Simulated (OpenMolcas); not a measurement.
**A workflow on triplet MgO**

Aim: a single-point energy (UHF/STO-3G), then a single-point energy (CASSCF(2,2)/STO-3G), then a single-point energy (CASPT2(2,2)/STO-3G), then the energy (SC-NEVPT2(2,2)/STO-3G), then the energy (MRCI(2,2)/STO-3G) of triplet MgO. 

The results are computed with OpenMolcas 26.06.

3 further runs of the same task are left out: 1 for a known fault of the program, 2 set aside as unsound or not needed.

## 1. The molecule

The species is MgO (2 atoms), meant as a triplet with charge 0. As SMILES of the parent species, `[O]=[Mg]`. The coordinates come from a PBE0-D4/def2-TZVP relaxation. That shape belongs to the parent species and isn't relaxed for this state.

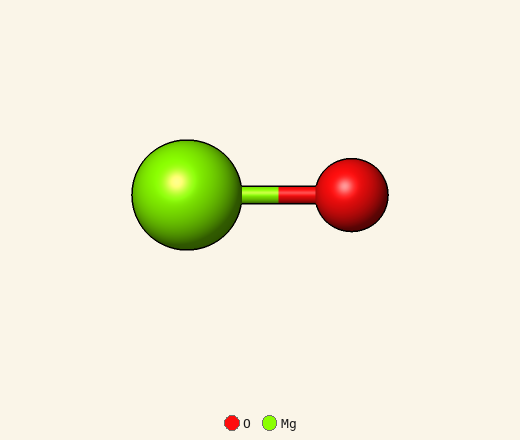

Viewed from a chosen angle; oxygen red, magnesium green.

## 2. The energy at UHF/STO-3G (run 1)

step1.input

```
>>> EXPORT MOLCAS_PRINT=2
&GATEWAY
BasLib=$CurrDir
BasisSet
O.STO-3G....
O1 0.000000 0.000000 -0.045320 angstrom
End of Basis
BasisSet
Mg.STO-3G....
Mg2 0.000000 0.000000 1.687290 angstrom
End of Basis
&SEWARD
&SCF
UHF
Spin=3
Scramble=0.25
PrOrbitals=1 1
```

The basis set STO-3G is read from a file made from the Basis Set Exchange's data (not shown).

Run with:

```bash
$ export MOLCAS_MEM=1860
$ pymolcas step1.input > step1.log
```

What it wrote:

```text
--- Start Module: gateway ---
[...]
--- Stop Module: gateway /rc=_RC_ALL_IS_WELL_ ---
--- Start Module: seward ---
[...]
      Basis functions           14
--- Stop Module: seward /rc=_RC_ALL_IS_WELL_ ---
--- Start Module: scf ---
[...]
       Convergence after  16 Iterations
[...]
::    Total SCF energy                               -270.8644345674
[...]
      Total spin, S                                     1.0036959274
[...]
      Total electronic charge=   20.000000
      Total            charge=   -0.000000
[...]
      Dipole Moment (debye):
      Origin of the operator (angstrom)=    0.0000    0.0000    0.9941
                   X=  1.2528E-05               Y= -1.6622E-05               Z=  3.4220E+00           Total=  3.4220E+00
      Quadrupole Moment (debye*angstrom):
[...]
--- Stop Module: scf /rc=_RC_ALL_IS_WELL_ ---
[...]
```

Wall time 2 s (1 thread of Arm Neoverse V1, shared host); peak memory 0.37 GiB.

## 3. A single-point energy at CASSCF(2,2)/STO-3G (run 2)

step2.inp

```
>>> EXPORT MOLCAS_PRINT=2

&GATEWAY
  BasLib = $CurrDir
  BasisSet
  O.STO-3G....
  O1 0.000000 0.000000 -0.045320 angstrom
  End of Basis
  BasisSet
  Mg.STO-3G....
  Mg2 0.000000 0.000000 1.687290 angstrom
  End of Basis

&SEWARD

&RASSCF
  FileOrb = $CurrDir/step1.UnaOrb
  Spin = 3
  Nactel = 2 0 0
  Inactive = 9
  Ras2 = 2
  OrbListing = Nothing
  OrbAppear = Compact
```

The basis set STO-3G is read from a file made from the Basis Set Exchange's data (not shown).

Run with:

```bash
$ export MOLCAS_MEM=1860
$ pymolcas step2.inp > step2.log
```

What it wrote:

```text
--- Start Module: gateway ---
[...]
--- Stop Module: gateway /rc=_RC_ALL_IS_WELL_ ---
--- Start Module: seward ---
[...]
      Basis functions           14
--- Stop Module: seward /rc=_RC_ALL_IS_WELL_ ---
--- Start Module: rasscf ---
[...]
      Number of active orbitals                  2
[...]
      Spin quantum number                      1.0
[...]
      Active orbitals                            2
[...]
      Number of CSFs                             1
[...]
      Number of root(s) required                 1
[...]
      Convergence after  8 iterations
[...]
      printout of CI-coefficients larger than  0.05 for root  1
      energy=    -270.861417
      conf/sym  11     Coeff  Weight
             1  uu   1.00000 1.00000
      Natural orbitals and occupation numbers for root  1
      sym 1:   1.000000   1.000000
      ************************************************************************************************************************
      *                                                    Final results                                                     *
[...]
::    RASSCF root number  1 Total energy:   -270.86141687
[...]
      Total electronic charge=   20.000000
      Total            charge=   -0.000000
[...]
      Dipole Moment (debye):
      Origin of the operator (angstrom)=    0.0000    0.0000    0.9941
                   X=  9.0344E-08               Y= -5.3883E-08               Z=  3.5250E+00           Total=  3.5250E+00
      Quadrupole Moment (debye*angstrom):
[...]
--- Stop Module: rasscf /rc=_RC_ALL_IS_WELL_ ---
[...]
```

Wall time 2.2 s (1 thread of Arm Neoverse V1, shared host); peak memory 0.37 GiB.

## 4. The energy at CASPT2(2,2)/STO-3G (run 3)

step3.input

```
* MgO CASPT2

&GATEWAY
 BasLib=$CurrDir
 BasisSet
 O.STO-3G....
 O1 0.000000 0.000000 -0.045320 angstrom
 End of Basis
 BasisSet
 Mg.STO-3G....
 Mg2 0.000000 0.000000 1.687290 angstrom
 End of Basis

&SEWARD

&RASSCF
 FileOrb=$CurrDir/step2.RasOrb
 Spin=3
 Nactel=2 0 0
 Inactive=9
 Ras2=2
 OrbListing=Nothing
 OrbAppear=Compact

&CASPT2
 Imaginary=0.1
 Frozen=2
```

The basis set STO-3G is read from a file made from the Basis Set Exchange's data (not shown).

Run with:

```bash
$ export MOLCAS_MEM=1860
$ pymolcas step3.input > step3.log
```

What it wrote:

```text
--- Start Module: gateway ---
[...]
--- Stop Module: gateway /rc=_RC_ALL_IS_WELL_ ---
[...]
      Basis functions           14
[...]
--- Start Module: rasscf ---
[...]
      Number of active orbitals                  2
[...]
      Spin quantum number                      1.0
[...]
      Active orbitals                            2
[...]
      Number of CSFs                             1
[...]
      Number of root(s) required                 1
[...]
      Convergence after  4 iterations
[...]
      printout of CI-coefficients larger than  0.05 for root  1
      energy=    -270.861417
      conf/sym  11     Coeff  Weight
             1  uu   1.00000 1.00000
      Natural orbitals and occupation numbers for root  1
      sym 1:   1.000000   1.000000
      ************************************************************************************************************************
      *                                                    Final results                                                     *
[...]
::    RASSCF root number  1 Total energy:   -270.86141687
[...]
      Total electronic charge=   20.000000
      Total            charge=   -0.000000
[...]
      Dipole Moment (debye):
      Origin of the operator (angstrom)=    0.0000    0.0000    0.9941
                   X=  6.3707E-08               Y= -2.9312E-08               Z=  3.5250E+00           Total=  3.5250E+00
      Quadrupole Moment (debye*angstrom):
[...]
--- Stop Module: rasscf /rc=_RC_ALL_IS_WELL_ ---
--- Start Module: caspt2 ---
[...]
 ###    WARNING: User changed nr of frozen orbitals.                         ###
 ###############################################################################
[...]
      E2 (Variational):          -0.0365937945
      Total energy:            -270.8980106630
[...]
      Reference weight:           0.98541
[...]
::    CASPT2 Root  1     Total energy:   -270.89801066
[...]
--- Stop Module: caspt2 /rc=_RC_ALL_IS_WELL_ ---
[...]
```

It took 2.1 s on 1 thread of Arm Neoverse V1, shared host; peak memory 0.37 GiB.

## 5. The energy at SC-NEVPT2(2,2)/STO-3G (run 4)

step4.inp

```
>>> EXPORT MOLCAS_PRINT=2
&GATEWAY
BasLib = $CurrDir
BasisSet
O.STO-3G....
O1 0.000000 0.000000 -0.045320 angstrom
End of Basis
BasisSet
Mg.STO-3G....
Mg2 0.000000 0.000000 1.687290 angstrom
End of Basis
&SEWARD
&RASSCF
FileOrb = $CurrDir/step2.RasOrb
Spin = 3
Nactel = 2 0 0
Inactive = 9
Ras2 = 2
OrbListing = Nothing
OrbAppear = Compact
&CASPT2
SC-NEVPT2
Frozen = 2
```

The basis set STO-3G is read from a file made from the Basis Set Exchange's data (not shown).

Run with:

```bash
$ export MOLCAS_MEM=1860
$ pymolcas step4.inp > step4.log
```

What it wrote:

```text
--- Start Module: gateway ---

                                              &GATEWAY

                       available to each process: 1.9 GB of memory, 1 thread

 Basis Set     1 Label: O.STO-3G....
 Basis set is read from library:.
 basistype.tbl is not found

 Basis Set     2 Label: MG.STO-3G....
 Basis set is read from library:.
 basistype.tbl is not found

++    Symmetry information:
      ---------------------

                    Character Table for C1

                             E
                    a        1  x, y, xy, Rz, z, xz, Ry, yz, Rx, I
--

++    Basis set information:
      ----------------------

      Basis set label: O.STO-3G.........

      Electronic valence basis set:
      ------------------
      Associated Effective Charge   8.000000 au
      Associated Actual Charge      8.000000 au
      Nuclear Model: Point charge

      Shell  nPrim  nBasis  Cartesian Spherical Contaminant
         s       6       2        X
         p       3       1        X

      Basis set label: MG.STO-3G.........

[... 72 lines left out ...]
      Nuclear repulsion energy =   29.32051195
[... 76 lines left out ...]
      Convergence after  4 iterations
[... 10 lines left out ...]
      printout of CI-coefficients larger than  0.05 for root  1
[... 1 line left out ...]
      conf/sym  11     Coeff  Weight
[... 6 lines left out ...]
      *                                                    Final results                                                     *
[... 6 lines left out ...]
      RASSCF energy for state  1                   -270.86141687
[... 12 lines left out ...]
::    RASSCF root number  1 Total energy:   -270.86141687
[... 29 lines left out ...]
      Dipole Moment (debye):
[... 28 lines left out ...]
      Spin density orbitals for root   1 are written to the SPDORB.1 file
[... 56 lines left out ...]
      Imaginary shift                            0.00
[... 11 lines left out ...]
++ NEVPT2 computation for group   1

********************************************************************************
 Multi-State initialization phase begins for group   1
--------------------------------------------------------------------------------
********************************************************************************
 Compute H0 matrices for state    1
--------------------------------------------------------------------------------
--------------------------------------------------------------------------------
 H0 matrices have been computed.

********************************************************************************
  NEVPT2 EQUATION SOLUTION
--------------------------------------------------------------------------------
 ###############################################################################
 ###    Location: AixRd                                                      ###
 ###    File: LUCIEX                                                         ###
 ###    Premature abort while reading buffer from disk                       ###
 ###    End of file reached                                                  ###
 ###############################################################################

--- Stop Module: caspt2 /rc=-6 ---

.########################.
.# Non-zero return code #.
.########################.

    Timing: Wall=1.99 User=1.10 System=0.43
```

Run time: 2.2 s. Hardware: 1 thread of Arm Neoverse V1, shared host; peak memory 0.37 GiB.

The program stopped with an error.

## 6. A single-point energy at MRCI(2,2)/STO-3G (run 5)

step5.inp

```
&gateway
baslib = $CurrDir
basisset
O.STO-3G....
O1 0.000000 0.000000 -0.045320 angstrom
End of Basis
basisset
Mg.STO-3G....
Mg2 0.000000 0.000000 1.687290 angstrom
End of Basis
&seward
&rasscf
fileorb = $CurrDir/step2.RasOrb
spin = 3
nactel = 2 0 0
inactive = 9
ras2 = 2
orblisting = Nothing
orbappear = Compact
&motra
lumorb
frozen = 2
&guga
electrons = 16
spin = 3
inactive = 7
active = 2
ciall = 1
&mrci
sdci
```

The basis set STO-3G is read from a file made from the Basis Set Exchange's data (not shown).

Run with:

```bash
$ export MOLCAS_MEM=1860
$ pymolcas step5.inp > step5.log
```

What it wrote:

```text
--- Start Module: gateway ---
[...]
--- Stop Module: gateway /rc=_RC_ALL_IS_WELL_ ---
[...]
      Basis functions           14
[...]
      Number of active orbitals                  2
[...]
      Spin quantum number                      1.0
[...]
      Active orbitals                            2
[...]
      Number of CSFs                             1
[...]
      Number of root(s) required                 1
[...]
      Convergence after  4 iterations
[...]
      printout of CI-coefficients larger than  0.05 for root  1
      energy=    -270.861417
      conf/sym  11     Coeff  Weight
             1  uu   1.00000 1.00000
      Natural orbitals and occupation numbers for root  1
      sym 1:   1.000000   1.000000
      ************************************************************************************************************************
      *                                                    Final results                                                     *
[...]
::    RASSCF root number  1 Total energy:   -270.86141687
[...]
      Dipole Moment (debye):
      Origin of the operator (angstrom)=    0.0000    0.0000    0.9941
                   X=  6.3707E-08               Y= -2.9312E-08               Z=  3.5250E+00           Total=  3.5250E+00
      Quadrupole Moment (debye*angstrom):
[...]
      *** WARNING: Default frozen orbitals is overwritten by user input.
      *** Default values:   3
[...]
--- Start Module: guga ---
[...]
--- Stop Module: guga /rc=_RC_ALL_IS_WELL_ ---
--- Start Module: mrci ---
[...]
       (But an ACPF correction will be computed)
       USE THE DEFAULT ACPF G-VALUE GFAC=  0.12500000000000000
[...]
                      CI ENERGY:  -270.90603617
[...]
                ACPF CORRECTION:    -0.00156287
[...]
      Total electronic charge=   20.000000
      Total            charge=   -0.000000
[...]
     ACPF CORRECTION:     -0.00156287
[...]
  CI State   1     Total energy:   -270.90603617     QDav:     -0.00179512     QACPF:     -0.00156287
[...]
--- Stop Module: mrci /rc=_RC_ALL_IS_WELL_ ---
[...]
```

Run time: 2.5 s. Hardware: 1 thread of Arm Neoverse V1, shared host; peak memory 0.37 GiB.

## 7. Outcome

| quantity | value |
| --- | --- |
| run 1, UHF/STO-3G: total energy | -270.86443 Eh |
| run 1, UHF/STO-3G: dipole moment | 3.42 D |
| run 1, UHF/STO-3G: HOMO energy (highest over α and β) | -2.41 eV |
| run 1, UHF/STO-3G: LUMO energy (lowest over α and β) | 10.04 eV |
| run 1, UHF/STO-3G: ⟨S²⟩ | 2.011 |
| run 2, CASSCF(2,2)/STO-3G: total energy | -270.86142 Eh |
| run 2, CASSCF(2,2)/STO-3G: dipole moment (CASSCF density) | 3.52 D |
| run 3, CASPT2(2,2)/STO-3G: total energy | -270.89801 Eh |
| run 3, CASPT2(2,2)/STO-3G: dipole moment (CASSCF density) | 3.52 D |
| run 5, MRCI(2,2)/STO-3G: total energy | -270.90604 Eh |
| run 5, MRCI(2,2)/STO-3G: dipole moment (CASSCF density) | 3.52 D |
| run 4, SC-NEVPT2(2,2)/STO-3G | no result (crashed) |

**Reading.** 1 of the 5 runs did not end normally.
